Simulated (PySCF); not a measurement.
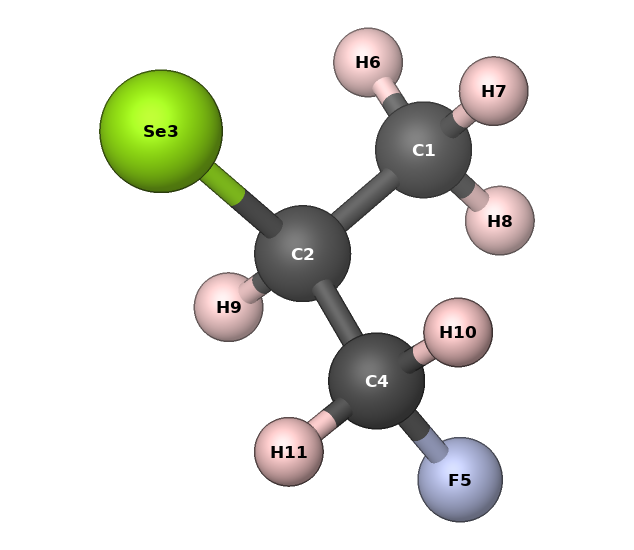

The species is neutral and a spin doublet. The computed structure is the end point of a GFN2-xTB optimisation. No frequency run is at hand to confirm it as a minimum. Level of theory: UKS B3LYP, def2-TZVP-core on Se, pcH-1 on C F H, non-relativistic (PySCF 2.14.0).

Give the isotropic hyperfine couplings (Fermi-contact term alone) of C1, C2, C4, F5, H6, H7, H8, H9, H10, H11.

| atom | isotope | a_iso (MHz) |
| --- | --- | --- |
| C1 | 13C | 24.8 |
| C2 | 13C | −11.8 |
| C4 | 13C | −2.0 |
| F5 | 19F | −4.0 |
| H6 | 1H | −0.3 |
| H7 | 1H | −1.2 |
| H8 | 1H | 9.9 |
| H9 | 1H | 44.3 |
| H10 | 1H | −0.5 |
| H11 | 1H | −0.5 |

The run warned: orbitally degenerate or nearly so: second-order g, spin-orbit hyperfine and D do not apply.

The geometry is semi-empirical. Around Se such bond lengths and angles can be off by a tenth of an ångström or more and by several degrees, and values that hang on the shape move with them.

The PySCF run behind this (11 atoms in its input) needed 2.2 min (wall time) on one thread of Arm Neoverse V1, with a peak memory of 1 GiB. The host was shared, so the time is rough.
